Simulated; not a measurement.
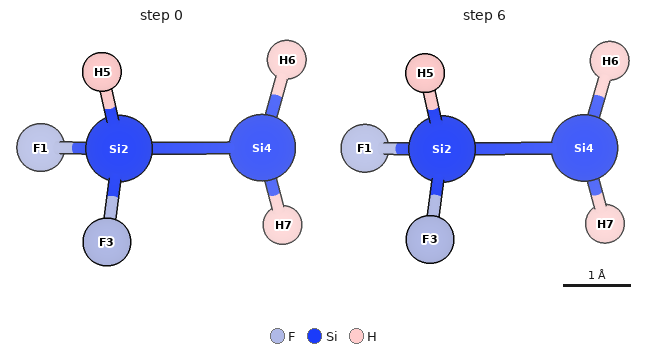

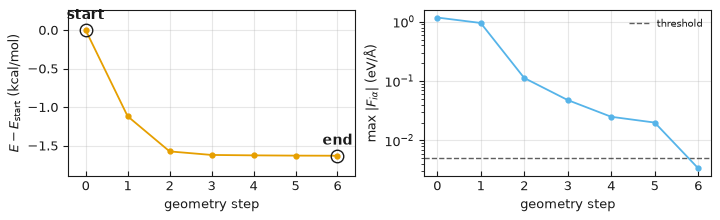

First and last geometry of a relaxation of Si2H3F2 (multiplicity 2), with the history of the run. A ball-and-stick model, seen at a tilt.

The start comes from PBE-D4/def2-SVP.

Theory: UKS PBE0-D4/def2-TZVP.

Input
```yaml
crystal:
  periodic: [false, false, false]
  atoms:
    - {symbol: F, position_ang: [-0.406074, -1.585851, 1.230448]}
    - {symbol: Si, position_ang: [0.610673, -0.641093, 0.364757]}
    - {symbol: F, position_ang: [1.269952, -1.601305, -0.780387]}
    - {symbol: Si, position_ang: [-0.511908, 1.101578, -0.711611]}
    - {symbol: H, position_ang: [1.698541, -0.178011, 1.287052]}
    - {symbol: H, position_ang: [-1.008443, 2.165071, 0.232404]}
    - {symbol: H, position_ang: [-1.591542, 0.671609, -1.668363]}
basis:
  gaussian: {orbitals: def2-TZVP}
magnetization: {spin_polarized: true, initial_magnetization: 1}
hamiltonian: {xc: pbe0, dispersion: d4}
relax: {f_tol: 0.005, max_steps: 150}
```

Read the history and describe the run.

It converged. After 6 geometry steps the energy has fallen by 1.63 kcal/mol. The largest force component goes from 1.2 to 0.0034 eV/Å. The atom that moves furthest after the best rigid fit is F3 (0.041 Å). Largest moves by element: F 0.041 Å, H 0.032 Å, Si 0.014 Å. Near-neighbour distances that change, for instance: F1–Si2 1.636 → 1.593 Å, Si2–F3 1.633 → 1.592 Å, Si4–H6 1.506 → 1.486 Å, Si2–H5 1.500 → 1.480 Å. The run took of the order of 2 core-minutes on a shared host.

Hardware used: 2 threads of AMD EPYC 7R13. The machine was shared with other jobs. The program was a development build.
